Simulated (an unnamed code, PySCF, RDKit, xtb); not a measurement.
# C2H8CaSi: from the formula to a structure, part 2 of 3

Given the formula C2H8CaSi and nothing else, which arrangement of the atoms is the most stable in the gas at 298.15 K, and what are its properties?

xtb, the unnamed code and PySCF; isolated molecules. Earlier steps stand in the parts before.

## 7. The relaxed candidates

```csv
label,spin,r2SCAN-D4/def2-SVP (kcal/mol),"B3LYP/6-31G*, relaxed (kcal/mol)",time,note
c016ar,singlet,-11.7,0.0,37 s,
c241a,singlet,3.0,0.0,79 s,same minimum as c016ar
c016a,singlet,4.1,2.6,65 s,rearranged to [CH2]1[SiH2][CH3][CaH]1 ‡
c291a,singlet,0.0,3.1,93 s,
c417ar,singlet,-5.9,6.0,74 s,
c433b,singlet,7.3,12.0,38 s,
```

‡ marks the bonded skeleton alone, with all bonds drawn single: no Lewis structure was assigned that passes a check against the bond lengths.

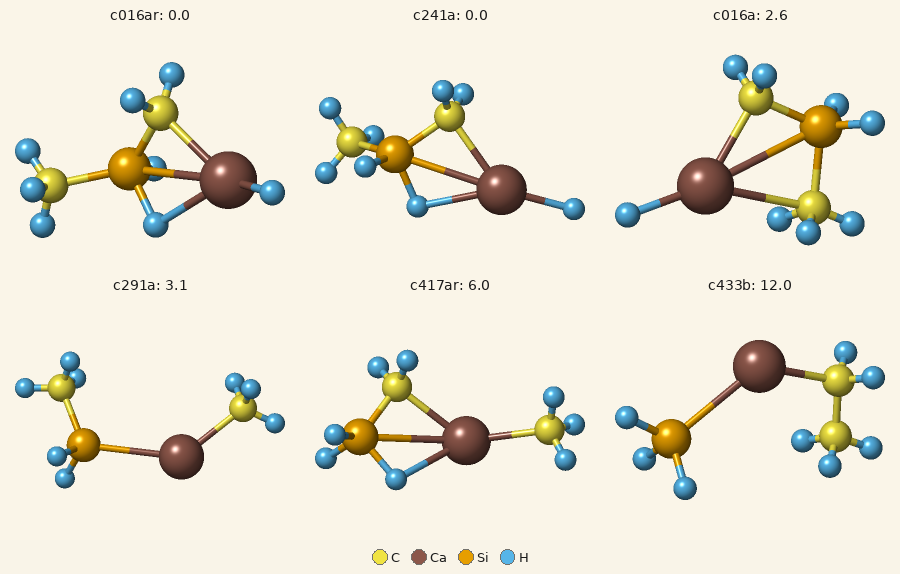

The relaxed structures, with energies at B3LYP/6-31G* in kcal/mol.

## 8. Harmonic analysis of the finalists

The lowest few in one piece go on as finalists (c433b drops out). Harmonic vibrations at B3LYP/6-31G* test each finalist and give the zero-point energy and the thermal terms. The first, c016ar:

File input.yaml:

```yaml
basis:
  gaussian:
    orbitals: 6-31G_st_-spherical.json
crystal:
  periodic: [false, false, false]
  atoms:
    - symbol: C
      position_ang: [-1.697959, -1.761018, 0.990676]
    - symbol: C
      position_ang: [-0.483744, 0.723369, -0.798709]
    - symbol: Ca
      position_ang: [1.922713, 0.485766, -0.880614]
    - symbol: Si
      position_ang: [-0.680966, -1.067025, -0.446679]
    - symbol: H
      position_ang: [-1.445833, -1.255841, 1.930552]
    - symbol: H
      position_ang: [-1.523910, -2.835123, 1.123830]
    - symbol: H
      position_ang: [-2.767908, -1.606943, 0.807748]
    - symbol: H
      position_ang: [0.775225, -1.531406, -0.110915]
    - symbol: H
      position_ang: [-0.946886, -1.853764, -1.690829]
    - symbol: H
      position_ang: [-1.111607, 1.059198, -1.631380]
    - symbol: H
      position_ang: [-0.704663, 1.358006, 0.074657]
    - symbol: H
      position_ang: [3.581399, 1.607080, -0.502296]
hamiltonian:
  xc: {name: B3LYP}
scf:
  lower_state_search: off
phonons: {}
```

The basis set 6-31G* is read from a file made from the Basis Set Exchange's data (not shown).

Run with:

```console
$ dft run input.yaml --threads 2 --pin off --max-ram 4350MiB --events-out events.jsonl --progress --plain --runs-dir runs
```

Log (excerpt; [...] marks lines left out):

```text
Warning: RAYON_NUM_THREADS=2 ignored (pool sized by the plan → 2); use --threads N
Functional definition: B3LYP
  name "B3LYP"
[...]
1154 factors; integrals over basis functions are off by at most 6.3e-4 eV
[...]
mean field -28519.17712714 eV, -1048.0604284299 hartree, gradient 2.8e-6 eV, S^2 0.000000; 0 other end points of the search recorded, 0 dependent functions left out
[...]
Atom 11 at     3.581399     1.607080    -0.502296 Å, force     0.000000    -0.000083    -0.000038 eV/Å
Dipole moment:    -0.254490    -0.604803    -0.179269 e Å
Vibrations: 59.02 80.79 141.79 170.87 215.75 237.90 339.23 401.50 495.56 629.26 645.60 744.61 760.90 825.91 899.64 925.04 945.94 1034.36 1270.00 1321.49 1412.21 1490.64 1492.45 1828.15 2197.58 3020.94 3043.04 3109.61 3118.95 3122.13 cm⁻¹, zero-point energy 2.230530 eV
Checks for a lower state left out: stability, starts, cluster_reference, orbital_swaps, neighbouring_geometries, increment
```

Run time: 2.8 min. Hardware: 2 threads of Arm Neoverse V2, shared host.

## 9. Thermal terms of the finalists

At 298.15 K and 1 atm, ideal gas, rigid rotor and harmonic oscillator:

```csv
label,SMILES,spin,point group,lowest mode (cm⁻¹),zero-point (kcal/mol),G − E (kcal/mol)
c016ar,[CH3][SiH]1[H][CaH][CH2]1 ‡,singlet,C1,59,51.4,30.3
c016a,[CH2]1[SiH2][CH3][CaH]1 ‡,singlet,C1,12i,51.1,31.0
c291a,C[SiH2][Ca][CH3],singlet,C1,8i,53.7,30.9
c417ar,[CH3][Ca]1[H][SiH2][CH2]1 ‡,singlet,C1,15,51.4,28.6
```

Chiral structures get −RT ln 2 for their mirror image.

‡ marks the bonded skeleton alone, with all bonds drawn single: no Lewis structure was assigned that passes a check against the bond lengths.

c016a, c291a keep an imaginary mode, a small one that points to a nearly free motion; the harmonic terms are rough for it.

## 10. Last filter: a higher level

Single points at CCSD(T)/def2-SVP + MP2/def2-TZVPP - MP2/def2-SVP on the refined geometries decide the order.

c016ar, CCSD(T)/def2-SVP:

File input.yaml:

```yaml
crystal:
  periodic: [false, false, false]
  atoms:
    - {symbol: C, position_ang: [-1.697959, -1.761018, 0.990676]}
    - {symbol: C, position_ang: [-0.483744, 0.723369, -0.798709]}
    - {symbol: Ca, position_ang: [1.922713, 0.485766, -0.880614]}
    - {symbol: Si, position_ang: [-0.680966, -1.067025, -0.446679]}
    - {symbol: H, position_ang: [-1.445833, -1.255841, 1.930552]}
    - {symbol: H, position_ang: [-1.523910, -2.835123, 1.123830]}
    - {symbol: H, position_ang: [-2.767908, -1.606943, 0.807748]}
    - {symbol: H, position_ang: [0.775225, -1.531406, -0.110915]}
    - {symbol: H, position_ang: [-0.946886, -1.853764, -1.690829]}
    - {symbol: H, position_ang: [-1.111607, 1.059198, -1.631380]}
    - {symbol: H, position_ang: [-0.704663, 1.358006, 0.074657]}
    - {symbol: H, position_ang: [3.581399, 1.607080, -0.502296]}
basis:
  gaussian:
    orbitals: def2-SVP
total_charge: 0
correlation:
  method: ccsd_t
  frozen_orbitals: {Si: 5, Ca: 5, C: 1, H: 0}
```

Run with:

```console
$ dft run input.yaml --threads 2 --pin off --max-ram 4350MiB --events-out events.jsonl --progress --plain --runs-dir runs
```

Log (excerpt; [...] marks lines left out):

```text
Warning: RAYON_NUM_THREADS=2 ignored (pool sized by the plan → 2); use --threads N
Functional definition: HF
  name "HF"
[...]
1150 factors; integrals over basis functions are off by at most 1.2e-3 eV
[...]
mean field -28458.21626794 eV, -1045.8201581750 hartree, gradient 8.0e-6 eV, S^2 0.000000; 0 other end points of the search recorded, 0 dependent functions left out
12 core orbitals not correlated: weight in the atoms' cores, before any rotation towards them, 1.000 or more for the frozen orbitals, at most 0.000 for the correlated occupied ones
reference -28458.21626794 eV, -1045.8201581750 hartree; 15, 15 occupied and 83, 83 virtual orbitals, 1150 factors
second order -14.32604857 eV of doubles, -0.00000000 eV of singles
cycle   1  -15.56996766 eV  change    -1.2e0 eV  update   8.6e-2
[...]
cycle   9  -16.07049631 eV  change   -2.2e-6 eV  update   3.2e-5
perturbative correction -0.41065351 eV, -0.0150912383 hartree
Total energy: -28474.69741777 eV, -1046.4258292598 hartree
```

Run time: 11 s. Hardware: 2 threads of Arm Neoverse V2, shared host.

## 11. c016ar at MP2/def2-TZVPP

Edit input.yaml of step 10 so:

```diff
@@ -17,6 +17,5 @@
   gaussian:
-    orbitals: def2-SVP
-total_charge: 0
+    orbitals: def2-TZVPP
 correlation:
-  method: ccsd_t
+  method: mp2
   frozen_orbitals: {Si: 5, Ca: 5, C: 1, H: 0}
```

Run with:

```console
$ dft run input.yaml --threads 2 --pin off --max-ram 4350MiB --events-out events.jsonl --progress --plain --runs-dir runs
```

Log (excerpt; [...] marks lines left out):

```text
Warning: RAYON_NUM_THREADS=2 ignored (pool sized by the plan → 2); use --threads N
[... 2 set-up lines as earlier in the session ...]
[...]
1593 factors; integrals over basis functions are off by at most 1.1e-3 eV
[...]
mean field -28465.79277376 eV, -1046.0985896282 hartree, gradient 6.4e-6 eV, S^2 0.000000; 0 other end points of the search recorded, 0 dependent functions left out
12 core orbitals not correlated: weight in the atoms' cores, before any rotation towards them, 1.000 or more for the frozen orbitals, at most 0.000 for the correlated occupied ones
reference -28465.79277376 eV, -1046.0985896282 hartree; 15, 15 occupied and 225, 225 virtual orbitals, 1593 factors
second order -19.32479621 eV of doubles, -0.00000000 eV of singles
Total energy: -28485.11756997 eV, -1046.8087627902 hartree
```

Wall time 6.6 s (2 threads of Arm Neoverse V2, shared host); peak memory 0.63 GiB.

## 12. c016a at CCSD(T)/def2-SVP

File input.yaml:

```yaml
crystal:
  periodic: [false, false, false]
  atoms:
    - {symbol: C, position_ang: [-0.656431, -1.666190, 0.928328]}
    - {symbol: C, position_ang: [-0.345403, 0.475650, -1.309021]}
    - {symbol: Ca, position_ang: [0.908405, 0.736835, 0.735318]}
    - {symbol: Si, position_ang: [-1.161995, -1.121669, -0.875999]}
    - {symbol: H, position_ang: [0.419542, -1.892598, 1.050726]}
    - {symbol: H, position_ang: [-1.164734, -2.605052, 1.177786]}
    - {symbol: H, position_ang: [-0.969227, -0.960349, 1.720259]}
    - {symbol: H, position_ang: [-0.741322, -2.296241, -1.700331]}
    - {symbol: H, position_ang: [-2.655903, -1.109495, -0.801373]}
    - {symbol: H, position_ang: [0.246051, 0.387506, -2.229858]}
    - {symbol: H, position_ang: [-1.083103, 1.273846, -1.471184]}
    - {symbol: H, position_ang: [2.119982, 2.100057, 1.641392]}
basis:
  gaussian: {orbitals: def2-SVP}
correlation: {method: ccsd_t, frozen_orbitals: {Si: 5, Ca: 5, C: 1, H: 0}}
```

Run with:

```console
$ dft run input.yaml --threads 2 --pin off --max-ram 4350MiB --events-out events.jsonl --progress --plain --runs-dir runs
```

Log (excerpt; [...] marks lines left out):

```text
Warning: RAYON_NUM_THREADS=2 ignored (pool sized by the plan → 2); use --threads N
[... 2 set-up lines as earlier in the session ...]
[...]
1150 factors; integrals over basis functions are off by at most 1.1e-3 eV
[...]
mean field -28458.10979963 eV, -1045.8162455368 hartree, gradient 9.0e-6 eV, S^2 0.000000; 0 other end points of the search recorded, 0 dependent functions left out
12 core orbitals not correlated: weight in the atoms' cores, before any rotation towards them, 1.000 or more for the frozen orbitals, at most 0.000 for the correlated occupied ones
reference -28458.10979963 eV, -1045.8162455368 hartree; 15, 15 occupied and 83, 83 virtual orbitals, 1150 factors
second order -14.38579497 eV of doubles, -0.00000000 eV of singles
cycle   1  -15.62167940 eV  change    -1.2e0 eV  update   8.7e-2
[...]
cycle   9  -16.12690292 eV  change    1.5e-6 eV  update   3.0e-5
perturbative correction -0.41443945 eV, -0.0152303690 hartree
Total energy: -28474.65114200 eV, -1046.4241286569 hartree
```

Run time: 11 s. Hardware: 2 threads of Arm Neoverse V2, shared host.

## 13. Free energies and the winner

Energies in kcal/mol from c016ar; G adds the thermal terms to the CCSD(T)/def2-SVP + MP2/def2-TZVPP - MP2/def2-SVP energy.

```csv
label,SMILES,spin,B3LYP/6-31G*,HF/def2-SVP,MP2/def2-SVP,CCSD(T)/def2-SVP + MP2/def2-TZVPP - MP2/def2-SVP,G,share at equilibrium,T1
c016ar,[CH3][SiH]1[H][CaH][CH2]1 ‡,singlet,0.0,0.0,0.0,0.0,0.0,99.0 %,0.011
c016a,[CH2]1[SiH2][CH3][CaH]1 ‡,singlet,2.6,2.5,1.1,2.1,2.8,0.9 %,0.011
c417ar,[CH3][Ca]1[H][SiH2][CH2]1 ‡,singlet,6.0,8.1,6.5,5.6,3.9,0.1 %,0.012
c291a,C[SiH2][Ca][CH3],singlet,3.1,4.0,5.6,5.8,6.4,< 0.1 %,0.012
```

‡ marks the bonded skeleton alone, with all bonds drawn single: no Lewis structure was assigned that passes a check against the bond lengths.

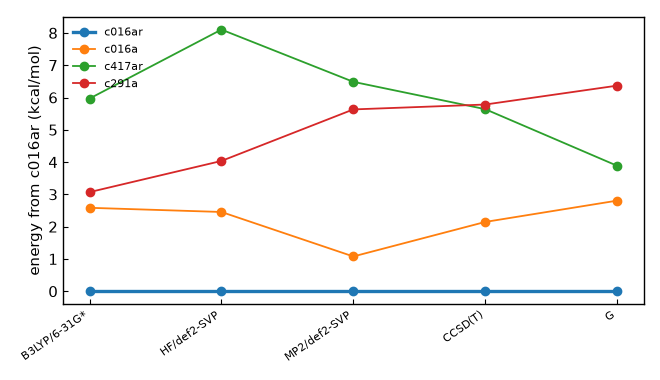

The finalists at each level, measured from c016ar.

Lowest found: c016ar, `[CH3][SiH]1[H][CaH][CH2]1` ‡, a singlet of point group C1. Bond lengths: C2–Ca3 2.420 Å, C1–Si4 1.893 Å, C2–Si4 1.835 Å, C1–H5 1.096 Å, C1–H6 1.096 Å, C1–H7 1.096 Å, Si4–H8 1.565 Å, Si4–H9 1.496 Å, C2–H10 1.096 Å, C2–H11 1.102 Å, Ca3–H12 2.038 Å. Some angles: Ca3–C2–Si4 91.0°, C1–Si4–C2 124.1°, C2–Ca3–H12 138.5°, Ca3–C2–H10 125.1°, Ca3–C2–H11 106.4°, Si4–C2–H10 112.5°.

```xyz
12

C    -1.6980   -1.7610    0.9907
C    -0.4837    0.7234   -0.7987
Ca    1.9227    0.4858   -0.8806
Si   -0.6810   -1.0670   -0.4467
H    -1.4458   -1.2558    1.9306
H    -1.5239   -2.8351    1.1238
H    -2.7679   -1.6069    0.8077
H     0.7752   -1.5314   -0.1109
H    -0.9469   -1.8538   -1.6908
H    -1.1116    1.0592   -1.6314
H    -0.7047    1.3580    0.0747
H     3.5814    1.6071   -0.5023
```

‡ marks the bonded skeleton alone, with all bonds drawn single: no Lewis structure was assigned that passes a check against the bond lengths.

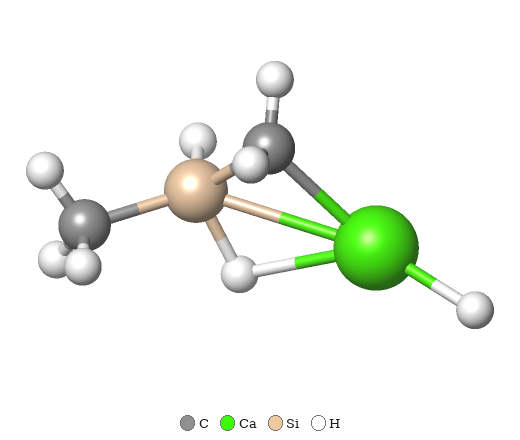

The lowest structure found, seen from a chosen angle (carbon grey, calcium green, silicon light orange, hydrogen white).

## 14. Density, orbitals and dipole (PBE0/def2-TZVPD)

File input.yaml:

```yaml
crystal:
  periodic: [false, false, false]
  atoms:
    - {symbol: C, position_ang: [-1.697959, -1.761018, 0.990676]}
    - {symbol: C, position_ang: [-0.483744, 0.723369, -0.798709]}
    - {symbol: Ca, position_ang: [1.922713, 0.485766, -0.880614]}
    - {symbol: Si, position_ang: [-0.680966, -1.067025, -0.446679]}
    - {symbol: H, position_ang: [-1.445833, -1.255841, 1.930552]}
    - {symbol: H, position_ang: [-1.523910, -2.835123, 1.123830]}
    - {symbol: H, position_ang: [-2.767908, -1.606943, 0.807748]}
    - {symbol: H, position_ang: [0.775225, -1.531406, -0.110915]}
    - {symbol: H, position_ang: [-0.946886, -1.853764, -1.690829]}
    - {symbol: H, position_ang: [-1.111607, 1.059198, -1.631380]}
    - {symbol: H, position_ang: [-0.704663, 1.358006, 0.074657]}
    - {symbol: H, position_ang: [3.581399, 1.607080, -0.502296]}
basis:
  gaussian: {orbitals: def2-TZVPD}
total_charge: 0
magnetization: {spin_polarized: false}
hamiltonian: {xc: {name: PBE0}}
output: {forces: true, orbitals: {seedname: orbitals}}
```

Run with:

```console
$ dft run input.yaml --threads 2 --pin off --max-ram 4350MiB --events-out events.jsonl --progress --plain --runs-dir runs
```

Log (excerpt; [...] marks lines left out):

```text
Warning: RAYON_NUM_THREADS=2 ignored (pool sized by the plan → 2); use --threads N
Functional definition: PBE0
  name "PBE0"
[...]
1451 factors; their error is unknown
[...]
mean field -28509.78291843 eV, -1047.7151976274 hartree, gradient 1.6e-5 eV, S^2 0.000000; 0 other end points of the search recorded, 0 dependent functions left out
[...]
reference -28509.78297456 eV, -1047.7151996900 hartree; 27, 27 occupied and 198, 198 virtual orbitals, 1451 factors
[...]
Atom 7 at     0.775225    -1.531406    -0.110915 Å, force    -0.026463    -0.017452     0.013589 eV/Å
Atom 8 at    -0.946886    -1.853764    -1.690829 Å, force    -0.003021     0.009604     0.025501 eV/Å
Atom 9 at    -1.111607     1.059198    -1.631380 Å, force     0.053710    -0.050085     0.072335 eV/Å
Atom 10 at    -0.704663     1.358006     0.074657 Å, force     0.046073    -0.070227    -0.080308 eV/Å
Atom 11 at     3.581399     1.607080    -0.502296 Å, force    -0.023453    -0.034960    -0.009012 eV/Å
Dipole moment:    -0.170425    -0.593249    -0.193026 e Å
```

Wall time 9.6 s (2 threads of Arm Neoverse V2, shared host); peak memory 0.66 GiB.

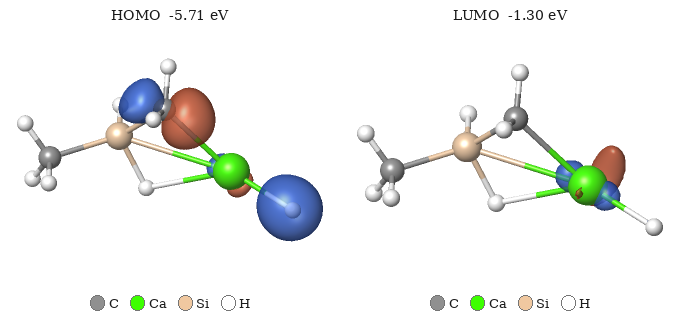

Frontier orbitals of this run, surfaces at ±0.2 Å^-3/2.

## 15. Frequencies after a tight-binding relaxation (GFN2-xTB)

File start.xyz:

```xyz
12
c016ar
C     -1.697959    -1.761018     0.990676
C     -0.483744     0.723369    -0.798709
Ca     1.922713     0.485766    -0.880614
Si    -0.680966    -1.067025    -0.446679
H     -1.445833    -1.255841     1.930552
H     -1.523910    -2.835123     1.123830
H     -2.767908    -1.606943     0.807748
H      0.775225    -1.531406    -0.110915
H     -0.946886    -1.853764    -1.690829
H     -1.111607     1.059198    -1.631380
H     -0.704663     1.358006     0.074657
H      3.581399     1.607080    -0.502296
```

Run with:

```console
$ xtb start.xyz --gfn 2 --ohess tight
```

Log (excerpt; [...] marks lines left out):

```text
[...]
         ::                     SUMMARY                     ::
         :::::::::::::::::::::::::::::::::::::::::::::::::::::
         :: total energy             -10.499062922222 Eh    ::
         :: gradient norm              0.000247440842 Eh/a0 ::
         :: HOMO-LUMO gap              2.616183376568 eV    ::
         ::.................................................::
         :: SCC energy               -10.628941489552 Eh    ::
         :: -> isotropic ES            0.051230586363 Eh    ::
         :: -> anisotropic ES          0.010324103520 Eh    ::
         :: -> anisotropic XC          0.005728074345 Eh    ::
         :: -> dispersion             -0.007408989841 Eh    ::
         :: repulsion energy           0.129878567330 Eh    ::
         :: add. restraining           0.000000000000 Eh    ::
         :: total charge               0.000000000000 e     ::
         :::::::::::::::::::::::::::::::::::::::::::::::::::::
[...]
          | TOTAL ENERGY              -10.499062922118 Eh   |
          | TOTAL ENTHALPY            -10.412019107011 Eh   |
          | TOTAL FREE ENERGY         -10.452736638267 Eh   |
          | GRADIENT NORM               0.000247364563 Eh/α |
[...]
```

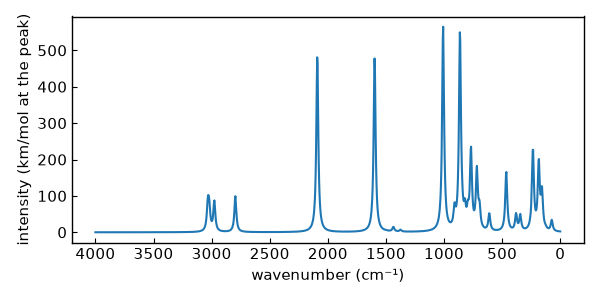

Harmonic infrared spectrum, unscaled, lines broadened by 10 cm⁻¹.

(Continued in part 3 of 3.)
